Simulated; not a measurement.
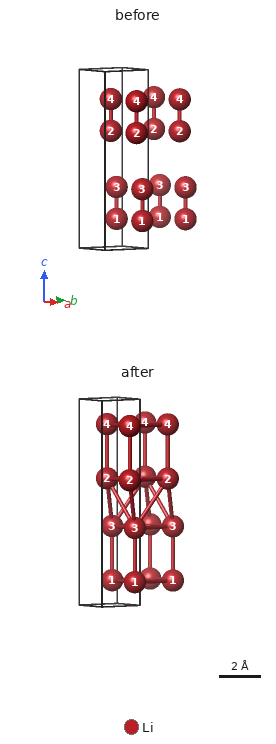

The structure of crystalline Li (built on the O_194 type) (coarse preliminary run) before (top) and after (bottom) a relaxation, at one scale.

The picture is a ball-and-stick view of the cell of the calculation, repeated 2 × 2 × 1 with one cell outlined, seen from a free direction.

Case: O type (P6_3/mmc, No. 194).

These are results of an electronic-structure code, DFT PBE, scalar-relativistic, plane waves, PAW, not measurements.

The input:
```yaml
crystal:
  lattice:
    - [3.4424412981, 0.0, 0.0]
    - [-1.7212206491, 2.9812416152, 0.0]
    - [0.0, 0.0, 8.8379756299]
  atoms:
    - { symbol: Li, position: [0.3333333333, 0.6666666667, 0.161] }
    - { symbol: Li, position: [0.6666666667, 0.3333333333, 0.661] }
    - { symbol: Li, position: [0.3333333333, 0.6666666667, 0.339] }
    - { symbol: Li, position: [0.6666666667, 0.3333333333, 0.839] }
basis:
  ecutwfc: 420
kpoints:
  mp_grid: { grid: [6, 6, 2] }
hamiltonian:
  xc: pbe
scf:
  occupations: { method: gaussian, width: 0.1 }
  lower_state_search: "off"
output:
  forces: true
  stress: true
  eigenvalues: true
relax:
  adjacent_minimum: "off"
  f_tol: 0.04
  max_steps: 70
  cell: { stress_tol: 0.4 }
```

**Summarise the run.**

The largest moves relative to the cell, 0.43 Å, are those of Li1, Li2, Li3 and Li4. Li4 goes along +c. Cell: a = b 3.442 → 3.033 Å (−11.9 %), c 8.838 → 10.200 Å (+15.4 %). Volume −10.4 %. Near-neighbour distances that change, for instance: Li1–Li3 1.573 → 2.682 Å, Li1–Li4 3.471 → 2.986 Å, Li1–Li1 3.442 → 3.033 Å. The space group stays P6_3/mmc (No. 194). The energy falls by 3.182 eV per cell of the calculation in 6 accepted moves (8 points after the start). Largest force component: 3.5 eV/Å at the start, 0.0015 eV/Å at the end. Pressure: 0.65 GPa at the start and 0.03 GPa at the end. The line search rejected the trial step at point 6 of the run. The SCF was repeated once at an unchanged geometry on a basis and grid sized afresh for the cell, which shifted the energy by 0.2 meV per cell of the calculation at most. The run took about 5 core-seconds on a shared host.
